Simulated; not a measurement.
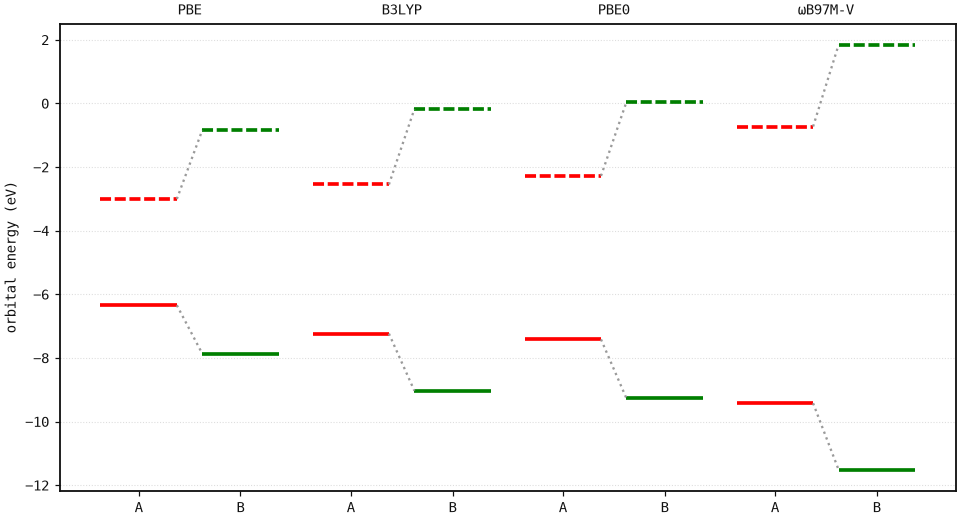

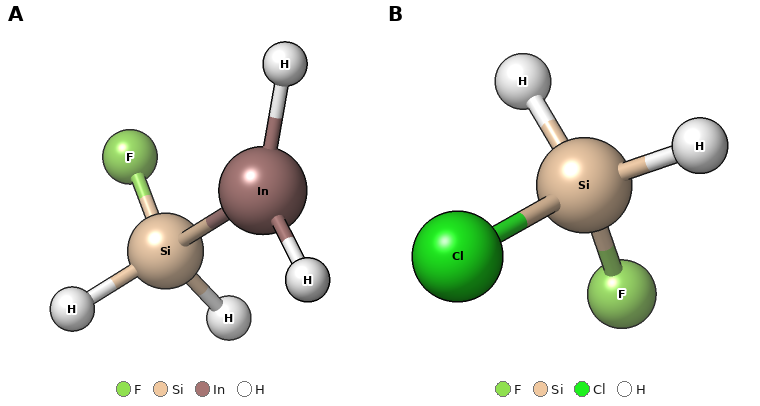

One change: A, InSiH₄F (SMILES F[SiH2][InH2]), becomes B, SiH₂ClF (SMILES F[SiH2]Cl). InH₂ on Si is replaced by Cl. HOMO (solid) and LUMO (dashed) computed in def2-TZVPP at PBE0-D4/def2-TZVP geometries, both minima by their frequencies, gas phase. Empty levels above zero depend strongly on the basis.

**What does the change do to HOMO and LUMO?**

PBE: the HOMO falls by 1.52 eV, the LUMO rises by 2.16 eV, and the separation goes from 3.34 to 7.03 eV. B3LYP: the HOMO falls by 1.80 eV, the LUMO rises by 2.37 eV, and the separation goes from 4.69 to 8.85 eV. PBE0: the HOMO falls by 1.86 eV, the LUMO rises by 2.33 eV, and the separation goes from 5.14 to 9.32 eV. ωB97M-V: the HOMO falls by 2.09 eV, the LUMO rises by 2.56 eV, and the separation goes from 8.70 to 13.35 eV.

**Do the functionals agree on the effect?**

They agree on the direction for both levels; the HOMO shift lies between −2.09 and −1.52 eV and the LUMO shift between 2.16 and 2.56 eV, while the separations themselves differ by up to 6.3 eV between functionals.

Note: core potentials past krypton; spin-orbit coupling is left out, and with In it can shift these values.
